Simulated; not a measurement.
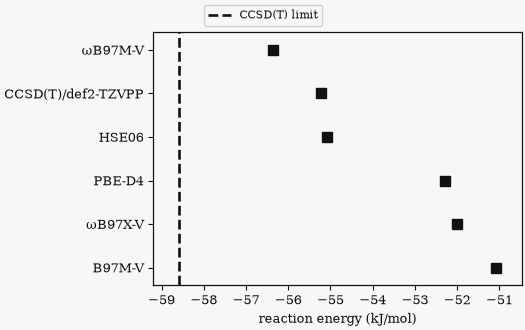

Electronic reaction energy of BSiH₄O₂F (O[SiH2]B(O)F) + AsH₃ ([AsH3]) → SiAsH₅O (O[SiH2][AsH2]) + BH₂OF (OBF) (SMILES in brackets) at several levels (functionals in def2-TZVPP unless a basis is named), isolated molecules at PBE0-D4 triple-zeta geometries, minima by their frequencies, no zero-point or thermal terms. The line is frozen-core CCSD(T) at the basis limit (MP2 extrapolated from triple and quadruple zeta, plus CCSD(T) less MP2 in a smaller set). No dispersion term is added to HSE06. The distance of CCSD(T)/def2-TZVPP to the limit includes basis error.

### What range do the values span, the line included?

From −58.6 kJ/mol (CCSD(T) limit) to −51.1 kJ/mol (B97M-V).

### What do zero-point energy and temperature add?

Zero-point change 5.8 kJ/mol; at 298.15 K and 1 bar the CCSD(T) limit plus thermal terms gives an enthalpy of reaction of −54.4 and a free energy of −56.5 kJ/mol (harmonic PBE0-D4 modes, ideal gas).

Note: no scalar relativity up to krypton; outer-core shells are correlated without core-valence functions, which makes the correlated values less sure; one conformer of each flexible molecule.
